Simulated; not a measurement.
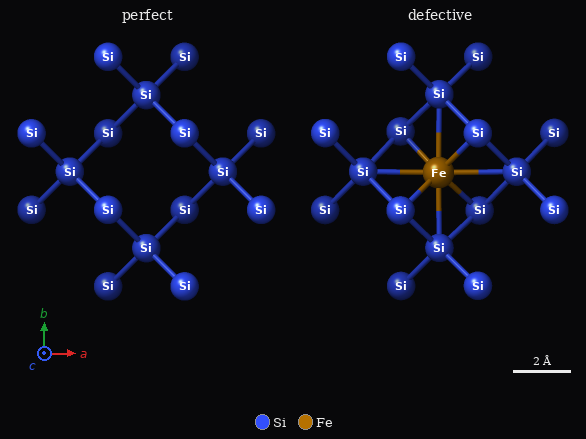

Left: perfect Si. Right: the same region with one point defect, after relaxing the atoms in a supercell of 64 sites. A ball-and-stick model of the atoms within 4.6 Å of one point, in a slice 5.0 Å thick across the line of sight, seen along the c axis.

These are results of DFT, PBEsol, PAW, plane waves, not measurements. Settings: plane-wave cutoff 420 eV; k-point mesh 1 × 1 × 1; mesh shifted by (0.25, 0.25, 0.25); collinear spin. Fermi-Dirac smearing of 0.01 eV. A uniform background neutralises the charged cell. The axes drawn are those of the host's conventional cell.

### What kind of defect was made?

An extra iron atom is put between the host's atoms (an interstitial).

The charge state of the cell is +2.

### How does the lattice respond?

The Fe atom starts with 10 Si at 2.35 to 2.72 Å around its place and ends with 10 Si at 2.40 to 2.78 Å. Of the host's atoms, a silicon atom moves furthest from its site, by 0.07 Å. The cell's net moment is 4.00 μB.

Limits of the set-up: the cell is charged, on a uniform background, and energies carry no finite-size correction.

A run of the PBEsol relaxation behind this (65 atoms in its input) took 6.2 s of wall time on one NVIDIA GB200 GPU, with 8 threads of Arm Neoverse V2. The machine was shared with other jobs. The program was a development build.
